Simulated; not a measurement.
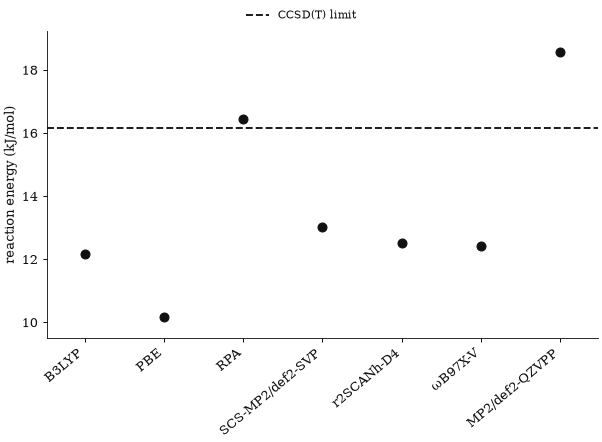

Electronic reaction energy of CH₇GeNO ([CH3][GeH]([NH2])[OH]) + CH₃F (CF) → CH₆FGeNO ([NH2][GeH]([OH])[CH2]F) + CH₄ (C) (SMILES in brackets) at several levels (functionals in def2-TZVPP unless a basis is named), isolated molecules at PBE0-D4 triple-zeta geometries, minima by their frequencies, no zero-point or thermal terms. The line is frozen-core CCSD(T) at the basis limit (MP2 extrapolated from triple and quadruple zeta, plus CCSD(T) less MP2 in a smaller set). RPA holds a correlation term that converges slowly with the basis, so part of the distance to the limit is basis error. No dispersion term is added to B3LYP and PBE. The distance of SCS-MP2/def2-SVP and MP2/def2-QZVPP to the limit includes basis error.

> What range do the values span, the line included?

From 10.2 kJ/mol (PBE) to 18.6 kJ/mol (MP2/def2-QZVPP).

> Give the values.

```
           level  kJ/mol  less CCSD(T) limit
           B3LYP    12.2                −4.0
             PBE    10.2                −6.0
             RPA    16.4                 0.3
SCS-MP2/def2-SVP    13.0                −3.1
      r2SCANh-D4    12.5                −3.7
         ωB97X-V    12.4                −3.7
  MP2/def2-QZVPP    18.6                 2.4
   CCSD(T) limit    16.2                 0.0
```

Note: no scalar relativity up to krypton; outer-core shells are correlated without core-valence functions, which makes the correlated values less sure; one conformer of each flexible molecule.
